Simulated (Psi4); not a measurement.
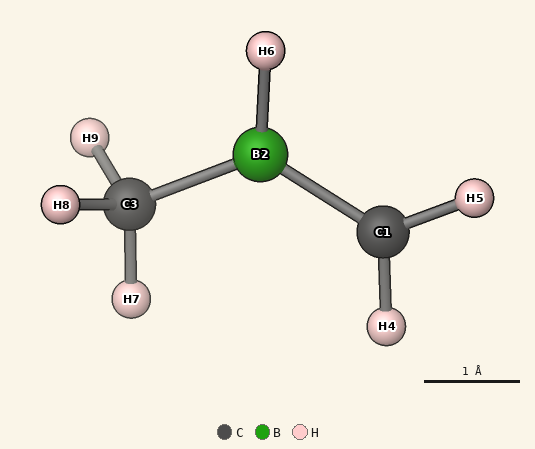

Figure 1. The structure as given in the input (ball-and-stick view, seen at a tilt; atoms are numbered from 1 in the order of the input). Bond lengths as drawn: B–C 1.53 to 1.56 Å, B–H 1.20 Å and C–H 1.09 to 1.10 Å.

## Run report: C$_{2}$H$_{6}$B, energy and gradient calculation

C$_{2}$H$_{6}$B, multiplicity 2, SMILES [CH2]BC, computed with TPSSh/def2-SVP, UKS (Psi4 1.11).

The geometry comes from this level: PBE0-D4/def2-TZVP.

Input (c2h6b.in):
```
memory 1600 mb

molecule {
  0 2
  C     -0.840100     0.743300    -1.023500
  B      0.191800     0.540800     0.089100
  C      0.525000    -0.860100     0.691800
  H     -1.406600    -0.078400    -1.457800
  H     -1.074500     1.714900    -1.450600
  H      0.769100     1.506600     0.513000
  H     -0.036500    -1.695300     0.267500
  H      1.596100    -1.069200     0.576400
  H      0.364200    -0.849200     1.777100
  symmetry c1
}

set basis def2-SVP
set reference uks
set scf_type df

gradient('tpssh')
```

Machine: 1 thread of Intel Xeon (Granite Rapids), 16 GiB of memory available, shared host.

Launch command:
```bash
psi4 -n 1 c2h6b.in c2h6b.out
```

The program's output:
```
Psi4 1.11 release

gradient() will perform analytic gradient computation.

   => Loading Basis Set <=

    Name: DEF2-SVP
    Role: ORBITAL
    Keyword: BASIS

         ---------------------------------------------------------
                                   SCF
                              UKS Reference
                        1 Threads,   1525 MiB Core
         ---------------------------------------------------------

  ==> Geometry <==

    Molecular point group: c1
    Full point group: C1

    Geometry (in Angstrom), charge = 0, multiplicity = 2:

       Center              X                  Y                   Z               Mass
    ------------   -----------------  -----------------  -----------------  -----------------
         C           -0.804632618221     0.643974091596    -0.955980312006    12.000000000000
         B            0.227267381779     0.441474091596     0.156619687994    11.009305360000
         C            0.560467381779    -0.959425908404     0.759319687994    12.000000000000
         H           -1.371132618221    -0.177725908404    -1.390280312006     1.007825032230
         H           -1.039032618221     1.615574091596    -1.383080312006     1.007825032230
         H            0.804567381779     1.407274091596     0.580519687994     1.007825032230
         H           -0.001032618221    -1.794625908404     0.335019687994     1.007825032230
         H            1.631567381779    -1.168525908404     0.643919687994     1.007825032230
         H            0.399667381779    -0.948525908404     1.844619687994     1.007825032230

  Running in c1 symmetry.

  Rotational constants: A =      1.38449  B =      0.26924  C =      0.23493 [cm^-1]
  Rotational constants: A =  41506.02468  B =   8071.54771  C =   7042.90203 [MHz]
  Nuclear repulsion =   60.660846416013079

  Charge       = 0
  Multiplicity = 2
  Electrons    = 23
  Nalpha       = 12
  Nbeta        = 11

  ==> Algorithm <==

  SCF Algorithm Type is DF.
  DIIS enabled.
  MOM disabled.
  Fractional occupation disabled.
  Guess Type is SAD.
  Energy threshold   = 1.00e-08
  Density threshold  = 1.00e-08
  Integral threshold = 1.00e-12

  ==> Primary Basis <==

  Basis Set: DEF2-SVP
    Blend: DEF2-SVP
    Number of shells: 36
    Number of basis functions: 72
    Number of Cartesian functions: 75
    Spherical Harmonics?: true
    Max angular momentum: 2

  ==> DFT Potential <==

   => LibXC <=

    Version 7.1.2

   => Composite Functional: TPSSH <=

    TPSSh Hyb-GGA Exchange-Correlation Functional

    Deriv               =              1
    GGA                 =           TRUE
    Meta                =           TRUE

    Exchange Hybrid     =           TRUE
    MP2 Hybrid          =          FALSE

   => Exchange Functionals <=

    0.9000   Tao, Perdew, Staroverov & Scuseria

   => Exact (HF) Exchange <=

    0.1000               HF

   => Correlation Functionals <=

    1.0000   Tao, Perdew, Staroverov & Scuseria

   => LibXC Density Thresholds  <==

    XC_HYB_MGGA_XC_TPSSH:  1.00E-15

   => Molecular Quadrature <=

    Radial Scheme          =       TREUTLER
    Pruning Scheme         =           NONE
    Nuclear Scheme         =       TREUTLER

    Blocking Scheme        =         OCTREE
    BS radius alpha        =              1
    Pruning alpha          =              1
    Radial Points          =             75
    Spherical Points       =            302
    Total Points           =         194656
    Total Blocks           =           1481
    Max Points             =            256
    Max Functions          =             72
    Weights Tolerance      =       1.00E-15

   => Loading Basis Set <=

    Name: (DEF2-SVP AUX)
    Role: JKFIT
    Keyword: DF_BASIS_SCF

  ==> Integral Setup <==

  DFHelper Memory: AOs need 0.015 GiB; user supplied 0.239 GiB.
  SCF_SUBTYPE=INCORE selected. In-core MEM_DF algorithm will be used.
  Using in-core AOs.

  ==> MemDFJK: Density-Fitted J/K Matrices <==

    J tasked:                   Yes
    K tasked:                   Yes
    wK tasked:                   No
    Memory [MiB]:               244
    Algorithm:                 Core
    Schwarz Cutoff:           1E-12
    Mask sparsity (%):       0.1543
    Fitting Condition:        1E-10

   => Auxiliary Basis Set <=

  Basis Set: (DEF2-SVP AUX)
    Blend: DEF2-UNIVERSAL-JKFIT
    Number of shells: 111
    Number of basis functions: 333
    Number of Cartesian functions: 387
    Spherical Harmonics?: true
    Max angular momentum: 4

  Cached 100.0% of DFT collocation blocks in 0.878 [GiB].

  Minimum eigenvalue in the overlap matrix is 6.1643313020E-03.
  Reciprocal condition number of the overlap matrix is 1.0837486820E-03.
    Using symmetric orthogonalization.

  ==> Pre-Iterations <==

  SCF Guess: Superposition of Atomic Densities via on-the-fly atomic UHF (no occupation information).

   -------------------------
    Irrep   Nso     Nmo
   -------------------------
     A         72      72
   -------------------------
    Total      72      72
   -------------------------

  ==> Iterations <==

                           Total Energy        Delta E     RMS |[F,P]|

   @DF-UKS iter SAD:  -103.81432691033359   -1.03814e+02   0.00000e+00
   @DF-UKS iter   1:  -104.24286349050168   -4.28537e-01   1.01743e-02 DIIS/ADIIS
   @DF-UKS iter   2:  -104.15910226716930    8.37612e-02   1.10623e-02 DIIS/ADIIS
   @DF-UKS iter   3:  -104.55452922711058   -3.95427e-01   5.79071e-04 DIIS/ADIIS
   @DF-UKS iter   4:  -104.55527526253522   -7.46035e-04   3.59712e-04 DIIS/ADIIS
   @DF-UKS iter   5:  -104.55565002108465   -3.74759e-04   7.09878e-05 DIIS
   @DF-UKS iter   6:  -104.55566816578965   -1.81447e-05   2.66149e-05 DIIS
   @DF-UKS iter   7:  -104.55567111747470   -2.95169e-06   7.97106e-06 DIIS
   @DF-UKS iter   8:  -104.55567143842238   -3.20948e-07   3.90462e-06 DIIS
   @DF-UKS iter   9:  -104.55567150144003   -6.30177e-08   8.36504e-07 DIIS
   @DF-UKS iter  10:  -104.55567150418601   -2.74598e-09   1.40086e-07 DIIS
   @DF-UKS iter  11:  -104.55567150427400   -8.79936e-11   3.86393e-08 DIIS
   @DF-UKS iter  12:  -104.55567150428008   -6.08225e-12   7.56962e-09 DIIS
  Energy and wave function converged.

  ==> Post-Iterations <==

   Electrons on quadrature grid:
      Nalpha   =   11.9999952547 ; deviation = -4.745e-06
      Nbeta    =   10.9999936088 ; deviation = -6.391e-06
      Ntotal   =   22.9999888636 ; deviation = -1.114e-05

   @Spin Contamination Metric:   3.399583186E-03
   @S^2 Expected:                7.500000000E-01
   @S^2 Observed:                7.533995832E-01
   @S   Expected:                5.000000000E-01
   @S   Observed:                5.000000000E-01

    Orbital Energies [Eh]
    ---------------------

    Alpha Occupied:

       1A    -10.143009     2A    -10.095768     3A     -6.688777
       4A     -0.683977     5A     -0.650034     6A     -0.449322
       7A     -0.418075     8A     -0.381447     9A     -0.376871
      10A     -0.316591    11A     -0.294787    12A     -0.254131

    Alpha Virtual:

      13A     -0.004165    14A      0.074166    15A      0.098035
      16A      0.113440    17A      0.137668    18A      0.147276
      19A      0.183941    20A      0.220218    21A      0.231686
      22A      0.271982    23A      0.345774    24A      0.363453
      25A      0.421800    26A      0.485310    27A      0.487441
      28A      0.529049    29A      0.587464    30A      0.617370
      31A      0.647470    32A      0.655419    33A      0.667039
      34A      0.678244    35A      0.704678    36A      0.715764
      37A      0.747198    38A      0.848037    39A      0.909148
      40A      0.953622    41A      0.989792    42A      1.196899
      43A      1.222934    44A      1.351238    45A      1.380733
      46A      1.406618    47A      1.562739    48A      1.584355
      49A      1.631119    50A      1.650978    51A      1.691033
      52A      1.797128    53A      1.810502    54A      1.813555
      55A      1.879893    56A      1.945384    57A      1.980276
      58A      2.025826    59A      2.154570    60A      2.156495
      61A      2.193552    62A      2.221815    63A      2.398469
      64A      2.450176    65A      2.502370    66A      2.534394
      67A      2.677324    68A      2.740608    69A      2.871031
      70A      2.971964    71A      3.011213    72A      3.089187

    Beta Occupied:

       1A    -10.129906     2A    -10.095892     3A     -6.687211
       4A     -0.671641     5A     -0.626153     6A     -0.441430
       7A     -0.411130     8A     -0.378791     9A     -0.372939
      10A     -0.309779    11A     -0.293663

    Beta Virtual:

      12A     -0.134571    13A      0.041908    14A      0.078370
      15A      0.105477    16A      0.118160    17A      0.138851
      18A      0.152607    19A      0.193008    20A      0.222951
      21A      0.235679    22A      0.276969    23A      0.363661
      24A      0.369182    25A      0.436323    26A      0.490021
      27A      0.511132    28A      0.594718    29A      0.595942
      30A      0.630676    31A      0.656526    32A      0.673015
      33A      0.680670    34A      0.681517    35A      0.712549
      36A      0.731271    37A      0.758726    38A      0.859602
      39A      0.912200    40A      0.976055    41A      1.013364
      42A      1.227755    43A      1.241816    44A      1.374928
      45A      1.400487    46A      1.418715    47A      1.563801
      48A      1.597788    49A      1.663474    50A      1.673586
      51A      1.726833    52A      1.805510    53A      1.814929
      54A      1.815515    55A      1.884346    56A      1.952571
      57A      2.033911    58A      2.045018    59A      2.167826
      60A      2.205023    61A      2.217867    62A      2.276985
      63A      2.406709    64A      2.453695    65A      2.506797
      66A      2.566328    67A      2.697102    68A      2.747781
      69A      2.913681    70A      2.972998    71A      3.021394
      72A      3.145215

    Final Occupation by Irrep:
              A
    DOCC [    11 ]
    SOCC [     1 ]
    NA   [    12 ]
    NB   [    11 ]

  @DF-UKS Final Energy:  -104.55567150428008

   => Energetics <=

    Nuclear Repulsion Energy =             60.6608464160130794
    One-Electron Energy =                -258.6128919904628560
    Two-Electron Energy =                 108.8911305164237433
    DFT Exchange-Correlation Energy =     -15.4947564462540388
    Empirical Dispersion Energy =           0.0000000000000000
    VV10 Nonlocal Energy =                  0.0000000000000000
    Total Energy =                       -104.5556715042800846

  UHF NO Occupations:
  HONO-2 :   10  A 1.9997133
  HONO-1 :   11  A 1.9988375
  HONO-0 :   12  A 1.0000000
  LUNO+0 :   13  A 0.0011625
  LUNO+1 :   14  A 0.0002867
  LUNO+2 :   15  A 0.0001550
  LUNO+3 :   16  A 0.0000621

Computation Completed

Properties will be evaluated at   0.000000,   0.000000,   0.000000 [a0]

Properties computed using the SCF density matrix

 Multipole Moments:

 ------------------------------------------------------------------------------------
     Multipole            Electronic (a.u.)      Nuclear  (a.u.)        Total (a.u.)
 ------------------------------------------------------------------------------------

 L = 1.  Multiply by 2.5417464519 to convert [e a0] to [Debye]
 Dipole X            :         -0.3976241            0.1813188           -0.2163053
 Dipole Y            :          1.2953948           -1.4208773           -0.1254825
 Dipole Z            :         -0.6457654            0.4419178           -0.2038476
 Magnitude           :                                                    0.3226262

 ------------------------------------------------------------------------------------

	total time  =         15 seconds =       0.25 minutes

         ------------------------------------------------------------
                                   SCF GRAD
         ------------------------------------------------------------

  ==> Geometry <==

    Molecular point group: c1
    Full point group: C1

    Geometry (in Angstrom), charge = 0, multiplicity = 2:

       Center              X                  Y                   Z               Mass
    ------------   -----------------  -----------------  -----------------  -----------------
         C           -0.804632618221     0.643974091596    -0.955980312006    12.000000000000
         B            0.227267381779     0.441474091596     0.156619687994    11.009305360000
         C            0.560467381779    -0.959425908404     0.759319687994    12.000000000000
         H           -1.371132618221    -0.177725908404    -1.390280312006     1.007825032230
         H           -1.039032618221     1.615574091596    -1.383080312006     1.007825032230
         H            0.804567381779     1.407274091596     0.580519687994     1.007825032230
         H           -0.001032618221    -1.794625908404     0.335019687994     1.007825032230
         H            1.631567381779    -1.168525908404     0.643919687994     1.007825032230
         H            0.399667381779    -0.948525908404     1.844619687994     1.007825032230

  Nuclear repulsion =   60.660846416013079

  ==> Basis Set <==

  Basis Set: DEF2-SVP
    Blend: DEF2-SVP
    Number of shells: 36
    Number of basis functions: 72
    Number of Cartesian functions: 75
    Spherical Harmonics?: true
    Max angular momentum: 2

  ==> DFJKGrad: Density-Fitted SCF Gradients <==

    Gradient:                    1
    J tasked:                  Yes
    K tasked:                  Yes
    wK tasked:                  No
    Integrals threads:           1
    Memory [MiB]:             1144
    Schwarz Cutoff:          1E-12
    Fitting Condition:       1E-10

   => Auxiliary Basis Set <=

  Basis Set: (DEF2-SVP AUX)
    Blend: DEF2-UNIVERSAL-JKFIT
    Number of shells: 111
    Number of basis functions: 333
    Number of Cartesian functions: 387
    Spherical Harmonics?: true
    Max angular momentum: 4

  ==> DFT Potential <==

   => LibXC <=

    Version 7.1.2

   => Composite Functional: TPSSH <=

    TPSSh Hyb-GGA Exchange-Correlation Functional

    Deriv               =              1
    GGA                 =           TRUE
    Meta                =           TRUE

    Exchange Hybrid     =           TRUE
    MP2 Hybrid          =          FALSE

   => Exchange Functionals <=

    0.9000   Tao, Perdew, Staroverov & Scuseria

   => Exact (HF) Exchange <=

    0.1000               HF

   => Correlation Functionals <=

    1.0000   Tao, Perdew, Staroverov & Scuseria

   => LibXC Density Thresholds  <==

    XC_HYB_MGGA_XC_TPSSH:  1.00E-15

   => Molecular Quadrature <=

    Radial Scheme          =       TREUTLER
    Pruning Scheme         =           NONE
    Nuclear Scheme         =       TREUTLER

    Blocking Scheme        =         OCTREE
    BS radius alpha        =              1
    Pruning alpha          =              1
    Radial Points          =             75
    Spherical Points       =            302
    Total Points           =         194656
    Total Blocks           =           1481
    Max Points             =            256
    Max Functions          =             72
    Weights Tolerance      =       1.00E-15

  -Total Gradient:
     Atom            X                  Y                   Z
    ------   -----------------  -----------------  -----------------
       1       -0.000255487423    -0.000163630208    -0.000271269469
       2       -0.001485940155    -0.000850828167    -0.001391139395
       3        0.000469768360    -0.000058404016     0.000527391639
       4        0.003933854152     0.005210217310     0.003128918954
       5        0.001773006733    -0.006495889691     0.003072691497
       6       -0.002287545093    -0.003705984967    -0.001701315596
       7        0.003100968423     0.005021643624     0.002240155955
       8       -0.006158459841     0.001174641667     0.000643065023
       9        0.000921313204    -0.000088888964    -0.006244237364

	total time  =          1 seconds =       0.02 minutes

    Psi4 run time: 0:00:16.27
```

Results in brief:

```csv
quantity,value
outcome,converged
total energy,−104.555672 hartree
basis functions,72
largest force,0.381 eV/Å
⟨S²⟩,0.753
dipole moment,0.82 D
wall time,17 s
peak memory,1.1 GiB
```
